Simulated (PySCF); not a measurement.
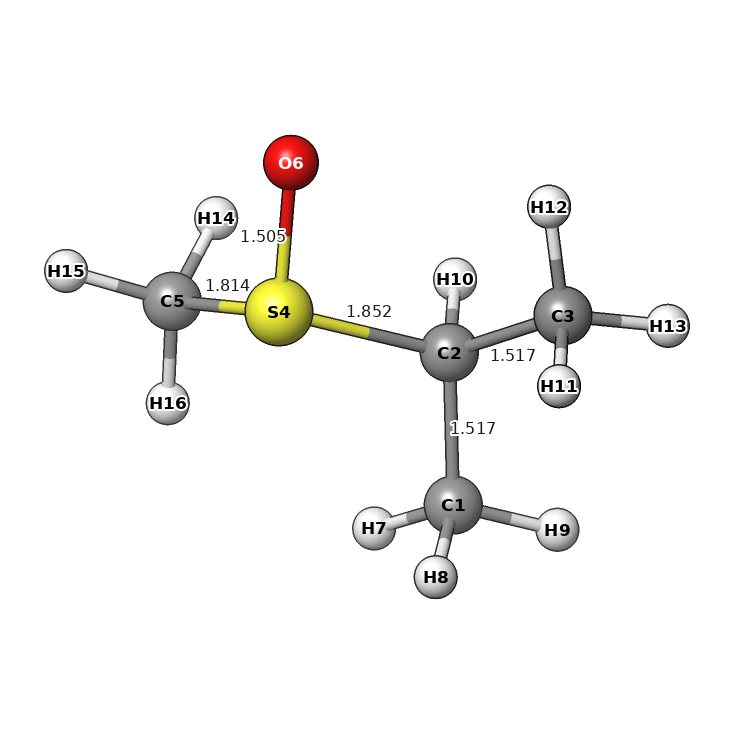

Bond lengths are marked in Å; every bond is drawn as one stick. The computed structure is the end point of a PBE0-D3(BJ)/def2-SVP optimisation. No frequency run is at hand to confirm it as a minimum.

Q: Assign a bond order to each marked bond.

A: C1–C2 single; C2–C3 single; C2–S4 single; S4–C5 single; S4–O6 double.

Q: Write the SMILES.

A: CC(C)[S@](C)=O

Cost: the PBE0-D3(BJ)/def2-SVP geometry optimisation behind this (16 atoms in its input) took 2.5 min on one thread (processor not recorded).
